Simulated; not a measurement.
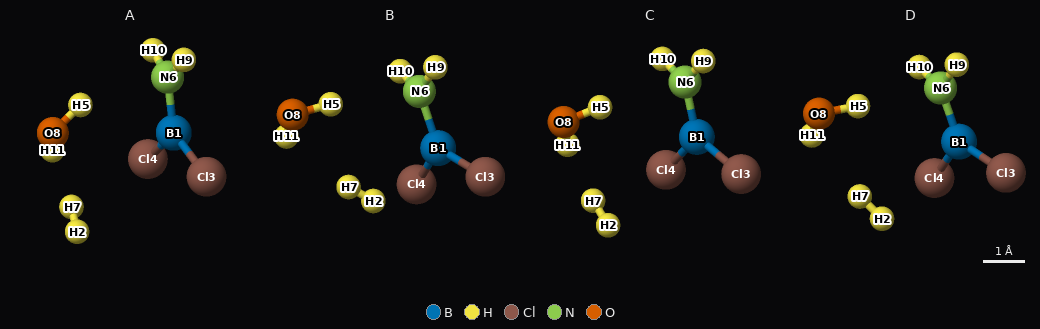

4 geometries from one relaxation of BNH6OCl2, in shuffled order. Style: ball-and-stick. Shown from a free direction.

The run was meant to prepare an end point of a later path (reaction) calculation, from a guessed geometry; whether the relaxed structure still is that end point isn't judged here.

These are results of an electronic-structure code, RKS PBE0/def2-SVP, not measurements. Set-up: no spin polarisation; force threshold 0.03 eV/Å; at most 50 steps.

Question: Order the frames from highest to lowest energy.

Answer: B, D, C, A. They are steps 0, 5, 13, 24, at +7.58 kcal/mol, +1.14 kcal/mol, +0.35 kcal/mol relative to the last. After 21 accepted moves (24 points after the start) the energy has fallen by 7.58 kcal/mol. The largest force component goes from 2.3 to 0.025 eV/Å. The line search rejected the trial steps at points 4, 14, 23 of the run, counted from 0. The forces were under the threshold at step 13 (counted from 0), but the run went on from there. The largest move after the best rigid fit is that of H2, 1.80 Å. By element the largest moves are H 1.80 Å, Cl 0.76 Å, O 0.71 Å, B 0.49 Å, N 0.45 Å. Among the contacts that change: B1–N6 1.469 → 1.394 Å, H2–H7 0.703 → 0.764 Å, B1–Cl4 1.758 → 1.770 Å. Cost: 67 s on 2 threads of Arm Neoverse V2, on a shared host, peak memory 0.24 GiB.
